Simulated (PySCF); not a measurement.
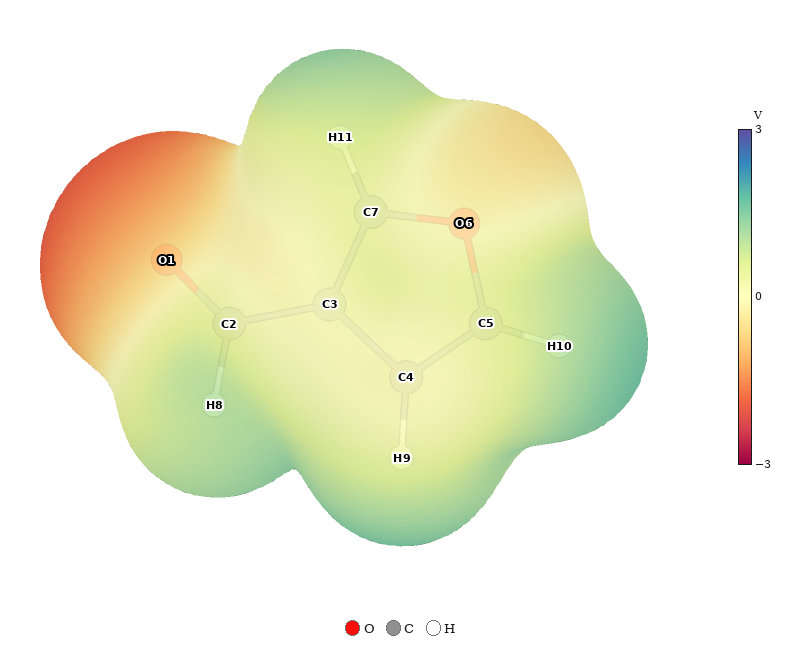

Figure 1: C5H4O2 (SMILES O=Cc1ccoc1). The electrostatic potential painted on the density surface at 0.002 e/bohr³, seen at a tilt; the colour scale runs from red (negative) to blue (positive).

Geometry: GFN2-xTB.

All numbers below come from CAM-B3LYP/def2-SVPD, SCF density, in a chloroform solvent model in PySCF.

The calculation's input:

```
{"job": {"xc": "CAM-B3LYP", "basis": "def2-SVPD", "nstates": 6, "ntriplets": 0, "solvent": "chloroform", "kind": "uv"}, "charge": 0, "multiplicity": 1}
O      2.641879     0.569175     0.726052
C      1.846545    -0.231053     0.303127
C      0.430847     0.020594     0.093002
C     -0.549448    -0.890352    -0.404401
C     -1.718458    -0.202619    -0.422405
O     -1.537741     1.056680     0.023129
C     -0.252238     1.191161     0.331550
H      2.154664    -1.260600     0.033444
H     -0.387775    -1.906059    -0.700454
H     -2.710961    -0.479916    -0.716888
H      0.088110     2.135661     0.707881
```

Command:

```sh
OMP_NUM_THREADS=1 python ens_run.py task.json out
```

### Which sites attract a positive test charge, and which a negative one?

A positive charge is drawn to the negative regions and a negative charge to the positive ones. The most negative region (about −2.0 V) lies over O1, the most positive (about +1.6 V) over H9 and H10. O1 is a likely acceptor of a hydrogen bond.

### What dipole moment does the calculation give?

Its dipole moment is 4.00 D.

Time and hardware: the TDDFT CAM-B3LYP/def2-SVPD run behind this (11 atoms in its input) took 24 s of wall time on one thread of Arm Neoverse V1, with a peak memory of 0.83 GiB. The host was shared with other jobs.
